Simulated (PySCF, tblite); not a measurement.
# C₂H₇Ga: infrared bands, NMR shifts, spin-spin couplings, electronic excitations, core binding energies and K edges in gas and solvents, part 2 of 3

tblite 0.8.0 and PySCF 2.14.0. Atoms count from 0.

## Step 6: J couplings: B3LYP/pcSseg-1+pcJ-1

Job settings and geometry (Å):

```
{"job": {"kind": "j", "xc": "B3LYP", "basis": "pcJ-1"}, "charge": 0, "multiplicity": 1}
C     -1.146811     0.399604     0.526805
C     -0.273753    -0.402721    -0.431974
Ga     1.676320    -0.137190    -0.265853
H     -2.222126     0.214489     0.365807
H     -0.931468     0.151909     1.578513
H     -0.982976     1.483675     0.419843
H     -0.533808    -0.183203    -1.484234
H     -0.459186    -1.487415    -0.326461
H      2.667598    -0.967599    -1.168324
H      2.256620     0.907487     0.764602
```

With the program's defaults for keys left out, this is: B3LYP/pcJ-1 Ga:pcSseg-1 indirect spin-spin coupling, non-relativistic, gas phase.

The program printed:

```text
coarse grid: 35080 points
cycle   1  E = -2005.0134195148  dE = -5.962e-01  |g| = 1.080e+00  |ddm| = 2.487e+00
cycle   2  E = -2004.9097232677  dE =  1.037e-01  |g| = 1.342e+00  |ddm| = 1.235e+00
cycle   3  E = -2005.1221621393  dE = -2.124e-01  |g| = 9.493e-02  |ddm| = 8.281e-01
cycle   4  E = -2005.1237340903  dE = -1.572e-03  |g| = 4.887e-02  |ddm| = 1.143e-01
cycle   5  E = -2005.1242748265  dE = -5.407e-04  |g| = 4.470e-03  |ddm| = 3.977e-02
cycle   6  E = -2005.1242793445  dE = -4.518e-06  |g| = 5.391e-04  |ddm| = 4.488e-03
final grid: 73312 points
cycle   7  E = -2005.1242589036  dE = -4.827e-08  |g| = 3.835e-04  |ddm| = 1.058e-03
cycle   8  E = -2005.1242589012  dE =  2.386e-09  |g| = 4.070e-04  |ddm| = 8.103e-04
cycle   9  E = -2005.1242589431  dE = -4.193e-08  |g| = 8.625e-05  |ddm| = 3.979e-04
cycle  10  E = -2005.1242589448  dE = -1.625e-09  |g| = 8.703e-06  |ddm| = 6.588e-05
cycle  11  E = -2005.1242589448  dE = -2.046e-11  |g| = 2.267e-06  |ddm| = 7.561e-06
converged SCF energy = -2005.1242589448

Indirect spin-spin couplings (Hz)
  i      j    bonds     total        FC       PSO       DSO        SD
  0 C    1 C    1     36.828    36.724    -0.112     0.217         -
  0 C    3 H    1    133.067   131.228     1.233     0.607         -
  0 C    4 H    1    131.791   129.867     1.261     0.662         -
  0 C    5 H    1    132.380   130.468     1.249     0.664         -
  0 C    6 H    2     -3.368    -3.566     0.326    -0.127         -
  0 C    7 H    2     -3.169    -3.369     0.329    -0.129         -
  0 C    8 H    3      6.276     6.757     0.234    -0.716         -
  0 C    9 H    3      1.547     1.569     0.043    -0.065         -
  1 C    3 H    2     -3.652    -3.902     0.364    -0.113         -
  1 C    4 H    2     -2.660    -2.924     0.310    -0.045         -
  1 C    5 H    2     -2.690    -2.955     0.310    -0.045         -
  1 C    6 H    1    128.217   125.475     1.655     1.088         -
  1 C    7 H    1    128.953   126.236     1.631     1.086         -
  1 C    8 H    2     22.729    23.552    -0.032    -0.791         -
  1 C    9 H    2     19.241    20.074    -0.027    -0.805         -
  3 H    4 H    2    -13.862   -14.194     2.703    -2.371         -
  3 H    5 H    2    -13.649   -13.983     2.722    -2.387         -
  3 H    6 H    3      5.392     5.148     0.561    -0.316         -
  3 H    7 H    3      4.740     4.500     0.601    -0.361         -
  3 H    8 H    4      5.731     6.730     1.005    -2.004         -
  3 H    9 H    4     -0.355    -0.022     1.061    -1.395         -
  4 H    5 H    2    -14.606   -15.071     2.628    -2.163         -
  4 H    6 H    3     19.031    18.817     2.786    -2.571         -
  4 H    7 H    3      4.442     4.099     0.647    -0.303         -
  4 H    8 H    4     -1.349     0.391     0.805    -2.545         -
  4 H    9 H    4      0.306     0.114    -0.253     0.445         -
  5 H    6 H    3      4.009     3.667     0.693    -0.352         -
  5 H    7 H    3     18.919    18.704     2.789    -2.575         -
  5 H    8 H    4     -1.284     0.524     0.832    -2.641         -
  5 H    9 H    4      0.402     0.132    -0.347     0.617         -
  6 H    7 H    2    -17.729   -18.909     2.386    -1.206         -
  6 H    8 H    3     -2.769    -1.804     0.361    -1.326         -
  6 H    9 H    3     -1.276     0.825     1.157    -3.258         -
  7 H    8 H    3     -2.552    -1.674     0.298    -1.177         -
  7 H    9 H    3     -0.636     1.552     1.215    -3.402         -
  8 H    9 H    2     45.054    49.202     1.209    -5.357         -
```

Wall time 22 s (1 thread of Arm Neoverse N1, shared host); peak memory 0.81 GiB.

Couplings of 1 Hz or more, nine at most for each number of bonds, with means over like pairs (isotopes 13C, 1H):

| pair | bonds | J (Hz) | Fermi contact (Hz) |
| --- | --- | --- | --- |
| C0–H3 | 1 | 132.4 | 130.5 |
| C1–H6 | 1 | 128.6 | 125.9 |
| C0–C1 | 1 | 36.8 | 36.7 |
| H8–H9 | 2 | 45.1 | 49.2 |
| C1–H8 | 2 | 21.0 | 21.8 |
| H6–H7 | 2 | -17.7 | -18.9 |
| H3–H4 | 2 | -14.0 | -14.4 |
| C0–H6 | 2 | -3.3 | -3.5 |
| C1–H3 | 2 | -3.0 | -3.3 |
| H3–H6 | 3 | 9.4 | 9.2 |
| C0–H8 | 3 | 3.9 | 4.2 |
| H6–H8 | 3 | -1.8 | -0.3 |

The spin-dipole term was not solved, so all couplings lack that part.

The response was solved for the nuclei of C, H alone, so couplings that need other nuclei can be missing.

Quadrupole couplings from the field gradients of the same density:

| atom | isotope | eQq/h (MHz) | η |
| --- | --- | --- | --- |
| Ga2 | 69Ga | 170.7 | 0.06 |

Joined with the shifts from before (PBE0/pcSseg-1, unscaled), the couplings predict the line list below for 500 MHz. Couplings to quadrupolar nuclei are left out.

¹H NMR δ 6.30 (br, 2H), 1.35 (t, J = 9.4 Hz, 3H), 0.84 (q, J = 9.4 Hz, 2H). The letters are first-order; like nuclei with unlike couplings give more lines.

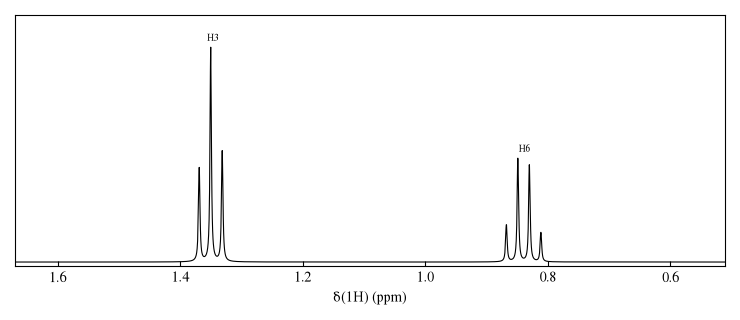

Simulated proton spectrum at 500 MHz, by exact diagonalisation of each spin system; lines 1.2 Hz wide, exchangeable protons uncoupled, protons on B, Al or Ga left out.

## Step 7: Excited states and response: CAM-B3LYP/def2-SVPD

Settings changed since step 6:

```diff
@@ -1,2 +1,2 @@
-{"job": {"kind": "j", "xc": "B3LYP", "basis": "pcJ-1"}, "charge": 0, "multiplicity": 1}
+{"job": {"kind": "uv", "xc": "CAM-B3LYP", "basis": "def2-SVPD", "ip": true, "dynamic": false}, "charge": 0, "multiplicity": 1}
 C     -1.146811     0.399604     0.526805
```

With the program's defaults for keys left out, this is: TDDFT CAM-B3LYP/def2-SVPD, vertical, gas phase, core orbitals frozen in the response.

The program printed:

```text
coarse grid: 35080 points
cycle   1  E = -2004.9771169793  dE = -5.419e-01  |g| = 5.179e-01  |ddm| = 3.497e+00
cycle   2  E = -2004.9741284576  dE =  2.989e-03  |g| = 5.790e-01  |ddm| = 9.841e-01
cycle   3  E = -2005.0178155384  dE = -4.369e-02  |g| = 2.002e-02  |ddm| = 5.536e-01
cycle   4  E = -2005.0179080334  dE = -9.249e-05  |g| = 9.289e-03  |ddm| = 5.537e-02
cycle   5  E = -2005.0179304995  dE = -2.247e-05  |g| = 2.641e-03  |ddm| = 1.426e-02
cycle   6  E = -2005.0179322483  dE = -1.749e-06  |g| = 4.102e-04  |ddm| = 3.875e-03
final grid: 73312 points
cycle   7  E = -2005.0179085780  dE = -2.603e-08  |g| = 4.232e-04  |ddm| = 1.822e-03
cycle   8  E = -2005.0179085753  dE =  2.647e-09  |g| = 4.627e-04  |ddm| = 8.978e-04
cycle   9  E = -2005.0179086119  dE = -3.660e-08  |g| = 1.698e-05  |ddm| = 4.219e-04
cycle  10  E = -2005.0179086120  dE = -7.549e-11  |g| = 8.740e-06  |ddm| = 3.851e-05
converged SCF energy = -2005.0179086120

Static polarisability (au): isotropic 56.666, principal 45.080 57.273 67.646

Singlet excitations
state   eV       nm        f      main configurations
  1   4.7511    261.0   0.00208   H->L 0.98
  2   5.3220    233.0   0.00000   H-1->L 0.99
  3   6.9454    178.5   0.02320   H->L+1 0.83, H->L+2 0.14
  4   7.5681    163.8   0.00499   H-2->L 0.84, H->L+2 0.09
  5   7.8158    158.6   0.20063   H->L+2 0.48, H->L+3 0.22, H-2->L 0.12
  6   7.8921    157.1   0.10171   H-1->L+1 0.89
  7   8.0825    153.4   0.14744   H->L+4 0.65, H-1->L+2 0.12
  8   8.1396    152.3   0.10783   H-1->L+2 0.47, H->L+3 0.31, H->L+2 0.08
  9   8.1674    151.8   0.03239   H->L+3 0.39, H-1->L+2 0.30, H->L+4 0.16
 10   8.2184    150.9   0.00192   H-3->L 0.96

Triplet excitations (Tamm-Dancoff, eV): 4.4147 4.8344 6.5184 7.1240
Vertical ionisation energy (delta-SCF) = 9.7846 eV
Vertical electron affinity (delta-SCF) = -0.2832 eV
```

Run time: 69 s. Hardware: 1 thread of Arm Neoverse N1, shared host; peak memory 0.64 GiB.

Frontier orbitals and where they lie:

| orbital | eV | atoms |
| --- | --- | --- |
| HOMO−3 | -11.84 | C0 35 %, C1 29 %, H5 8 % |
| HOMO−2 | -11.09 | C0 27 %, C1 27 %, H4 11 % |
| HOMO−1 | -9.63 | Ga2 41 %, H8 26 %, H9 26 % |
| HOMO | -8.88 | C1 36 %, Ga2 24 %, C0 11 % |
| LUMO | -0.52 | Ga2 64 %, C1 10 %, H9 10 % |
| LUMO+1 | 0.89 | Ga2 67 %, C0 6 %, C1 6 % |
| LUMO+2 | 1.56 | Ga2 40 %, C1 16 %, H9 13 % |

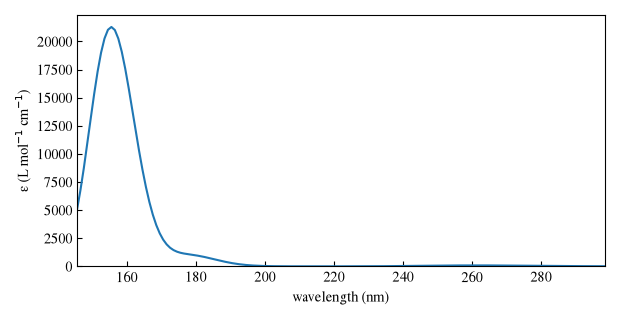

Absorption spectrum: each of the 10 states is a Gaussian band of 0.4 eV half-width at 1/e. Beyond the last state computed it falls off for lack of states.

Further results of this job:

| property | computed |
| --- | --- |
| dipole moment (D) | 0.72 |
| polarisability (Å³) | 8.40 |
| HOMO–LUMO gap (eV) | 8.36 |
| −ε(HOMO) (eV) | 8.88 |

## Step 8: Shielding tensors: WP04/pcSseg-2

Settings changed since step 7:

```diff
@@ -1,2 +1,2 @@
-{"job": {"kind": "uv", "xc": "CAM-B3LYP", "basis": "def2-SVPD", "ip": true, "dynamic": false}, "charge": 0, "multiplicity": 1}
+{"job": {"kind": "nmr", "xc": "WP04", "basis": "pcSseg-2", "pop": false}, "charge": 0, "multiplicity": 1}
 C     -1.146811     0.399604     0.526805
```

Level: GIAO WP04/pcSseg-2 NMR shielding, non-relativistic, gas phase.

The program printed:

```text
coarse grid: 35080 points
cycle   1  E = -2018.1674334590  dE = -6.281e-01  |g| = 6.788e-01  |ddm| = 1.958e+00
cycle   2  E = -2018.0524246238  dE =  1.150e-01  |g| = 9.119e-01  |ddm| = 9.988e-01
cycle   3  E = -2018.2598886086  dE = -2.075e-01  |g| = 1.212e-01  |ddm| = 6.692e-01
cycle   4  E = -2018.2623840963  dE = -2.495e-03  |g| = 4.897e-02  |ddm| = 8.186e-02
cycle   5  E = -2018.2627206191  dE = -3.365e-04  |g| = 9.409e-03  |ddm| = 2.444e-02
cycle   6  E = -2018.2627352137  dE = -1.459e-05  |g| = 2.770e-03  |ddm| = 6.582e-03
cycle   7  E = -2018.2627359697  dE = -7.559e-07  |g| = 1.187e-03  |ddm| = 1.941e-03
final grid: 73312 points
cycle   8  E = -2018.2627207547  dE =  2.804e-07  |g| = 1.669e-03  |ddm| = 2.666e-03
cycle   9  E = -2018.2627200290  dE =  7.257e-07  |g| = 2.433e-03  |ddm| = 2.390e-03
cycle  10  E = -2018.2627213731  dE = -1.344e-06  |g| = 1.142e-04  |ddm| = 1.464e-03
cycle  11  E = -2018.2627213766  dE = -3.507e-09  |g| = 1.126e-05  |ddm| = 7.806e-05
cycle  12  E = -2018.2627213766  dE = -2.865e-11  |g| = 4.762e-06  |ddm| = 9.758e-06
converged SCF energy = -2018.2627213766

GIAO shielding tensors (ppm)
atom      isotropic    diamagn.    paramagn.     s11        s22        s33       span
  0 C      156.692     238.424     -81.732    146.372    152.593    171.111     24.739
  1 C      154.749     240.022     -85.273    134.118    162.278    167.851     33.733
  2 Ga    1125.816    2644.247   -1518.431    878.783   1135.257   1363.409    484.626
  3 H       30.227      28.565       1.661     25.603     28.235     36.842     11.239
  4 H       30.451      29.795       0.656     26.718     28.671     35.963      9.245
  5 H       30.408      29.800       0.609     26.610     28.740     35.875      9.266
  6 H       30.921      29.694       1.227     26.528     30.082     36.151      9.624
  7 H       30.824      29.721       1.103     26.435     30.050     35.987      9.553
  8 H       26.124      28.885      -2.761     20.937     22.409     35.025     14.087
  9 H       26.125      29.235      -3.110     21.373     22.543     34.459     13.086
```

It took 38 s on 1 thread of Arm Neoverse N1, shared host; peak memory 1.1 GiB.

In short: δ C1 17.4, C0 15.4, Ga2 541, H8 5.49, H3 1.25 ppm (means over like atoms).

## Step 9: Core-electron binding energies: SCAN, X2C

Settings changed since step 8:

```diff
@@ -1,2 +1,2 @@
-{"job": {"kind": "nmr", "xc": "WP04", "basis": "pcSseg-2", "pop": false}, "charge": 0, "multiplicity": 1}
+{"job": {"kind": "xps"}, "charge": 0, "multiplicity": 1}
 C     -1.146811     0.399604     0.526805
```

With the program's defaults for keys left out, this is: delta-SCF UKS SCAN, pcX-2 on the ionised atom, pcseg-1 elsewhere, spin-free X2C.

The program printed:

```text
ground state, core basis on atom 0 (C), 121 functions
  cycle   1  E = -2020.02390514  |g| = 4.76e-01
  cycle   2  E = -2019.94387873  |g| = 7.03e-01
  cycle   3  E = -2020.08500007  |g| = 5.95e-02
  cycle   4  E = -2020.08616766  |g| = 2.00e-02
  cycle   5  E = -2020.08626363  |g| = 7.86e-03
  cycle   6  E = -2020.08627841  |g| = 1.63e-03
  cycle   7  E = -2020.08627959  |g| = 4.71e-04
  E(ground) = -2020.34523635 Eh
hole in C 1s of atom 0
  cycle   1  E = -2008.84867436  |g| = 1.50e+00
  cycle   2  E = -2008.27235329  |g| = 1.75e+00
  cycle   3  E = -2009.37081854  |g| = 3.03e-01
  cycle   4  E = -2009.40609495  |g| = 5.99e-02
  cycle   5  E = -2009.40714121  |g| = 3.10e-02
  cycle   6  E = -2009.40759325  |g| = 9.25e-03
  cycle   7  E = -2009.40764359  |g| = 2.59e-03
  cycle   8  E = -2009.40765361  |g| = 9.51e-04
  cycle   9  E = -2009.40765379  |g| = 3.73e-04
  E(ion) = -2009.66598394 Eh   <S^2> = 0.7685   hole on atom = 1.000   binding energy = 290.597 eV
ground state, core basis on atom 1 (C), 121 functions
  cycle   1  E = -2020.08803235  |g| = 5.83e-02
  cycle   2  E = -2020.08798128  |g| = 2.31e-02
  cycle   3  E = -2020.08800687  |g| = 2.09e-02
  cycle   4  E = -2020.08811852  |g| = 2.07e-03
  cycle   5  E = -2020.08811753  |g| = 3.61e-04
  E(ground) = -2020.34689539 Eh
hole in C 1s of atom 1
  cycle   1  E = -2008.85038916  |g| = 1.51e+00
  cycle   2  E = -2008.11511419  |g| = 1.86e+00
  cycle   3  E = -2009.38822339  |g| = 3.22e-01
  cycle   4  E = -2009.42976845  |g| = 7.14e-02
  cycle   5  E = -2009.43160249  |g| = 2.01e-02
  cycle   6  E = -2009.43177584  |g| = 9.35e-03
  cycle   7  E = -2009.43182700  |g| = 2.44e-03
  cycle   8  E = -2009.43183481  |g| = 1.04e-03
  cycle   9  E = -2009.43183322  |g| = 3.96e-04
  E(ion) = -2009.69001640 Eh   <S^2> = 0.7699   hole on atom = 1.000   binding energy = 289.988 eV
```

It took 13 s on 1 thread of Arm Neoverse N1, shared host; peak memory 0.42 GiB.

The holes in one table. −ε is the ground-state orbital energy:

| hole | stands for | environment | ΔSCF (eV) | −ε (eV) | ⟨S²⟩ |
| --- | --- | --- | --- | --- | --- |
| C1s on C0 | C0 | methyl carbon | 290.60 | 273.4 | 0.768 |
| C1s on C1 | C1 | sp3 CH2 bonded to Ga | 289.99 | 273.4 | 0.770 |

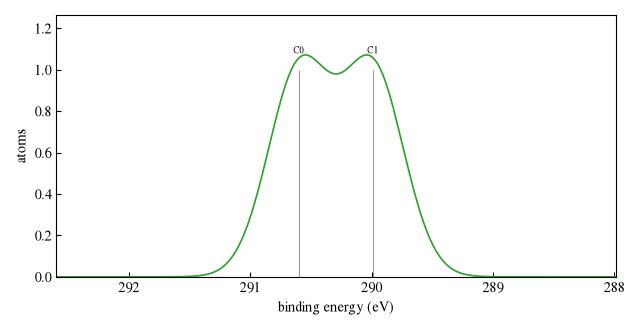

The C1s photoelectron lines, weighted by the number of atoms. Lines are broadened to a width of 0.60 eV (Gaussian).

(Continued in part 3 of 3.)
